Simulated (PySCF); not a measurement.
Consider C$_{7}$H$_{14}$GeS.

```yaml
atoms:
  - { symbol: C, position_ang: [-1.6728, -1.9656, -0.2769] }
  - { symbol: C, position_ang: [-1.7909, -0.6499, -0.1760] }
  - { symbol: C, position_ang: [-2.9742, -0.0062, 0.4827] }
  - { symbol: C, position_ang: [-0.7880, 0.3247, -0.6841] }
  - { symbol: C, position_ang: [0.5608, -0.1840, -1.2195] }
  - { symbol: C, position_ang: [1.4710, 0.9960, -0.8550] }
  - { symbol: S, position_ang: [3.2299, 0.6242, -0.6597] }
  - { symbol: C, position_ang: [3.2273, -0.1968, 0.9562] }
  - { symbol: Ge, position_ang: [0.1915, 1.5377, 0.6012] }
  - { symbol: H, position_ang: [-2.4280, -2.6267, 0.1136] }
  - { symbol: H, position_ang: [-0.8400, -2.4407, -0.7646] }
  - { symbol: H, position_ang: [-3.4961, 0.6373, -0.2252] }
  - { symbol: H, position_ang: [-2.6386, 0.6195, 1.3137] }
  - { symbol: H, position_ang: [-3.6706, -0.7500, 0.8593] }
  - { symbol: H, position_ang: [-1.2629, 0.9632, -1.4367] }
  - { symbol: H, position_ang: [0.5626, -0.4340, -2.2805] }
  - { symbol: H, position_ang: [0.8711, -1.0672, -0.6610] }
  - { symbol: H, position_ang: [1.4507, 1.7482, -1.6469] }
  - { symbol: H, position_ang: [2.9932, 0.5332, 1.7289] }
  - { symbol: H, position_ang: [4.2259, -0.5935, 1.1077] }
  - { symbol: H, position_ang: [2.5029, -1.0073, 0.9595] }
  - { symbol: H, position_ang: [0.4273, 0.9608, 1.9803] }
  - { symbol: H, position_ang: [-0.1568, 3.0041, 0.7928] }
```

Geometry: GFN2-xTB.

Theory: PySCF, PBE0/6-31G*, SCF density, gas phase, non-relativistic.

What will maps of the electron density and electron localisation function show?

Answer. C–C (1.32 Å): ρ at the midpoint is about 2.3 e/Å³; the ELF peaks at about 0.95 between the atoms: a multiple bond.
C–H (1.08 Å): the density is about 2 e/Å³ at the midpoint; the ELF climbs to about 1 towards the hydrogen, as it does in any bond to H: an ordinary covalent bond to hydrogen.
C–C (1.49 Å): the density is about 1.8 e/Å³ at the midpoint; the ELF peaks at about 0.95 between the atoms; a covalent bond.
C–C (1.54 Å): the density is about 1.6 e/Å³ at the midpoint; the ELF peaks at about 0.95 between the atoms; a covalent bond.

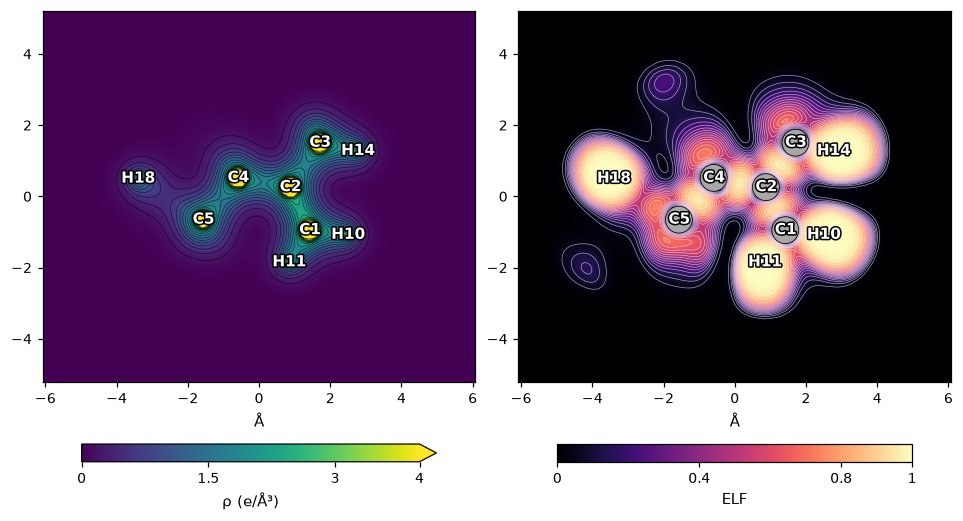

Computed electron density and electron localisation function on the plane of atoms C3, C2 and C4, in this order. Grey discs cover the atomic cores in the ELF map. 

Run time: the PBE0/6-31G* NMR shielding run behind this (23 atoms in its input) took 85 s on one thread of Arm Neoverse N1, with a peak memory of 1 GiB. The host was shared, so the time is rough.
